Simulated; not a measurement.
Strength of the Ge–N bond: Ge2NH7 → GeH3(NH) + GeH3

Species: Ge2NH7 `[GeH3][NH][GeH3]`, singlet; GeH3(NH), doublet; GeH3 `[GeH3]`, doublet. 

Shapes, held fixed at every level: PBE0-D4/def2-TZVP. Programs: an electronic-structure code. The zero-point and thermal change to 298 K, harmonic and unscaled (PBE0-D4/def2-TZVP), is -15.6 kJ/mol.

| level | kind | ΔH(298 K) (kJ/mol) | less CCSD(T)/def2-TZVPP | core time (sum over the molecules) |
| --- | --- | --- | --- | --- |
| r2SCAN-D4/def2-TZVPP | meta-GGA | +340.5 | -28.4 | 32 s |
| B3LYP-D4/def2-TZVPP | global hybrid | +347.5 | -21.4 | 25 s |
| BHLYP-D4/def2-TZVPP | global hybrid | +346.7 | -22.2 | 19 s |
| wB97M-V/def2-TZVPP | range-separated hybrid | +366.0 | -2.9 | 66 s |
| wB97X-V/def2-TZVPP | range-separated hybrid | +371.5 | +2.6 | 48 s |
| B2PLYP/def2-TZVPP | double hybrid | +356.8 | -12.1 | 34 s |
| MP2/def2-TZVPP | perturbation theory | +399.3 | +30.4 | – |
| CCSD(T)/def2-TZVPP | coupled cluster or CI | +368.9 | 0.0 | 6.9 min |

The highest level, CCSD(T)/def2-TZVPP, gives ΔH(298 K) = +368.9 kJ/mol; the levels span +340.5 to +399.3. The column of differences is taken from that level and isn't an error. No measured value is set beside it here. Open shells run unrestricted unless RO is named. Relativity is left out for Ge unless named. Correlated rows may include outer-core shells of Ge, which these sets cover unevenly. Core time is wall time times threads, on shared x86 and Arm servers, and rough.

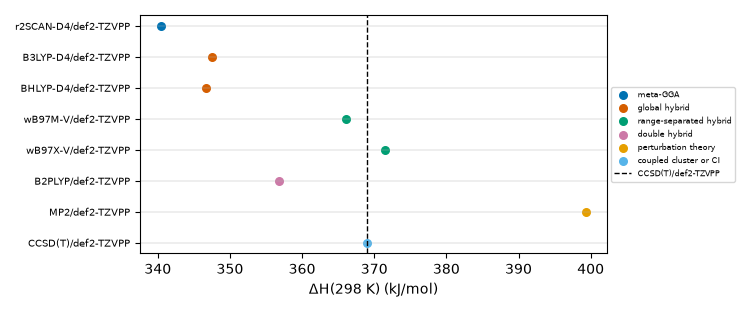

The values of the table, level by level.

Cost: 24 timed runs behind this (inputs of 4 to 10 atoms) took 0.8 s to 1.7 min of wall time each (median 4.2 s), on 2 to 4 threads (processor not recorded), plus one NVIDIA H100 GPU for one of the runs. For example: BHLYP-D4/def2-TZVPP single point (3 runs), 0.8 to 3.8 s each on 2 to 4 threads; PBE0-D4/def2-TZVP vibrational analysis (3 runs), 6.5 to 94 s each on 2 to 4 threads. The times give a sense of scale, and aren't a controlled comparison. Some GPUs were shared, and the program was a development build.
